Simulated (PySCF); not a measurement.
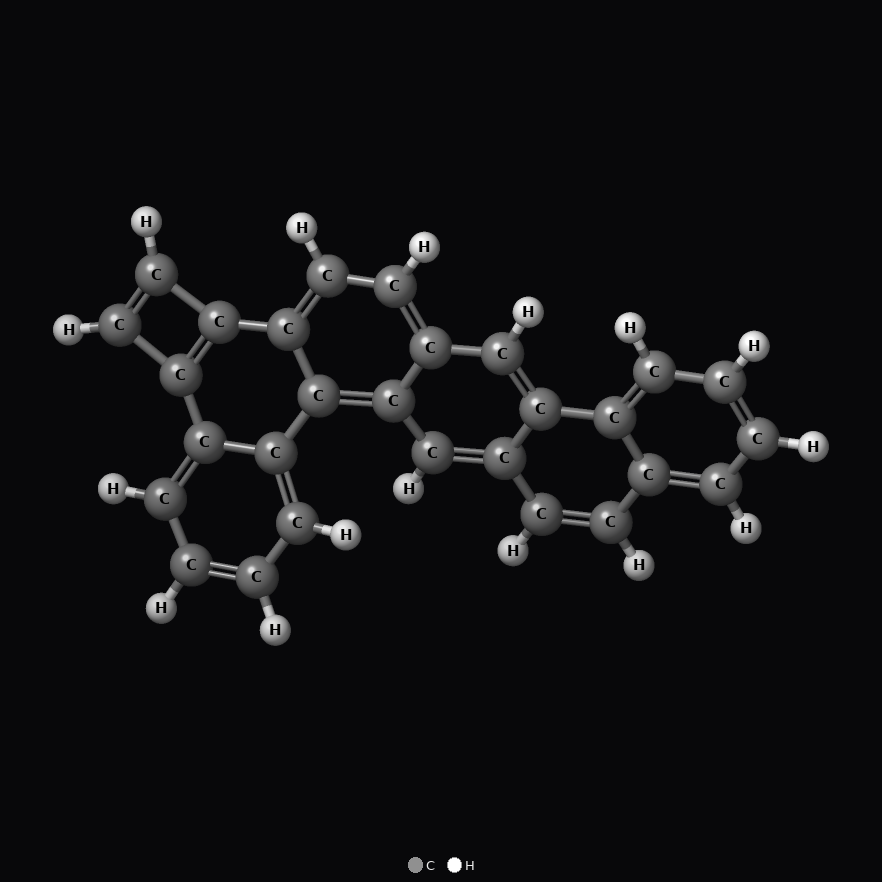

The computed structure is the end point of a GFN2-xTB optimisation. No frequency run is at hand to confirm it as a minimum. Properties computed with LC-wPBE/6-31G* in chloroform (IEF-PCM) (PySCF 2.14.0). Excitations: vertical, linear response.

Computed properties:

The species is C₂₈H₁₆ (`C1=Cc2c1c1ccccc1c1c2ccc2cc3c(ccc4ccccc43)cc21`).
- dipole moment: 0.95 D
- HOMO energy (Kohn–Sham orbital): −7.13 eV
- LUMO energy (Kohn–Sham orbital): −0.12 eV
- HOMO–LUMO gap: 7.00 eV
- lowest vertical singlet excitation: 2.40 eV
- its oscillator strength: 0.073
- brightest of the 8 lowest singlets: 4.39 eV
- its oscillator strength: 0.93

Run time: the TDDFT LC-wPBE/6-31G* run behind this (44 atoms in its input) took 2.8 min (wall time) on 2 threads of Intel Xeon at 2.5 GHz, with a peak memory of 1.6 GiB. The host was shared with other jobs.
